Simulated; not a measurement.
## Run report: As, single-point calculation

System: As (Pm-3m, 1 atom in the cell).
Method: DFT, LDA, all-electron LAPW.

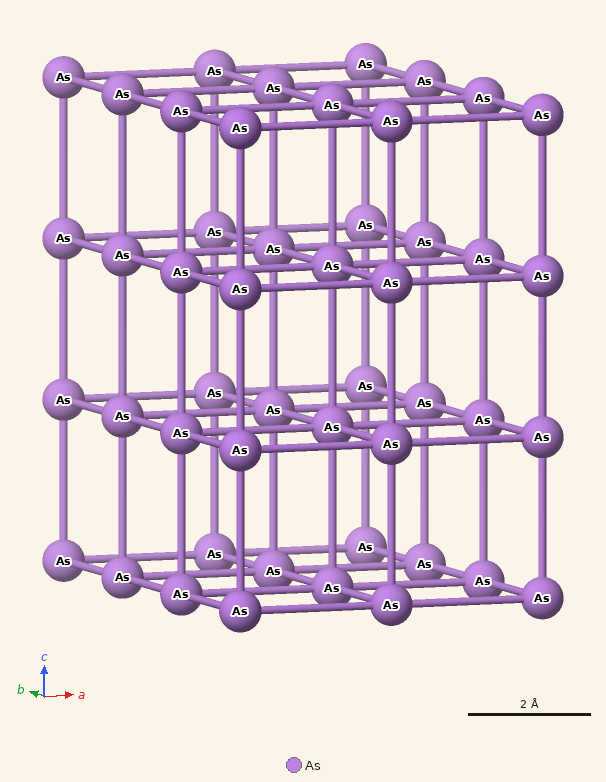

The input geometry (ball-and-stick view of the cell of the calculation, repeated 2 × 3 × 3, seen slightly off an axis). An atom can appear more than once, as a periodic image.

The input
```yaml
crystal:
  lattice:
    - [2.6724660729, 0.0, 0.0]
    - [0.0, 2.6724660729, 0.0]
    - [0.0, 0.0, 2.6724660729]
  atoms:
    - { symbol: As, position: [0.0, 0.0, 0.0] }
kpoints:
  mp_grid: { grid: [15, 15, 15] }
  band_path:
    path:
      - [0.0, 0.0, 0.0]
      - [0.0, 0.5, 0.0]
      - [0.5, 0.5, 0.0]
      - [0.0, 0.0, 0.0]
      - [0.5, 0.5, 0.5]
      - [0.0, 0.5, 0.0]
      - [0.5, 0.5, 0.5]
      - [0.5, 0.5, 0.0]
    npoints: 14
  KSPACING: 0.3
scf:
  occupations: { method: fermi_dirac, width: 0.08 }
  max_iter: 100
hamiltonian:
  xc: lda
  pseudopotentials: { kind: all_electron, lapw: { basis_error: 0.001 } }
output:
  forces: true
  stress: true
  eigenvalues: true
  populations: true
```

Launched with:
```bash
dft run input.yaml --threads 1 --pin off --max-ram 2048MiB --backend cpu --events-out ev --progress --plain --runs-dir out
```

Output
```
Error: YAML parse error: error: line 21 column 3: unknown field `KSPACING`, expected one of mp_grid, list, band_path, initial_grid, further_shifts
  --> <input>:21:3
   |
19 |       - [0.5, 0.5, 0.0]
20 |     npoints: 14
21 |   KSPACING: 0.3
   |   ^ unknown field `KSPACING`, expected one of mp_grid, list, band_path, initial_grid, further_shifts
22 | scf:
23 |   occupations: { method: fermi_dirac, width: 0.08 }
   |
```

Outcome

```csv
quantity,value
outcome,refused by the program
space group (tolerance 0.01 Å),Pm-3m (221)
hardware,"1 thread of Arm Neoverse V1, 112 GiB of memory available, shared host"
```

This input holds a deliberate fault: a keyword of another program (`kpoints.KSPACING`). The program refused the input: “YAML parse error: error: line 21 column 3: unknown field `KSPACING`, expected one of mp_grid, list, band_path, initial_grid, further_shifts --> <input>:21:3 | 19 | - [0.5, 0.5, 0.0] 20 | npoints: 14 21 | KSPACING: 0.3 | ^ unknown field `KSPACING`, expected one of mp_grid, list, band_path, initial_grid, further_shifts …”

Run time: the run behind this lasted 0.02 s of wall time on one thread of Arm Neoverse V1. The machine was shared with other jobs. The program was a development build.
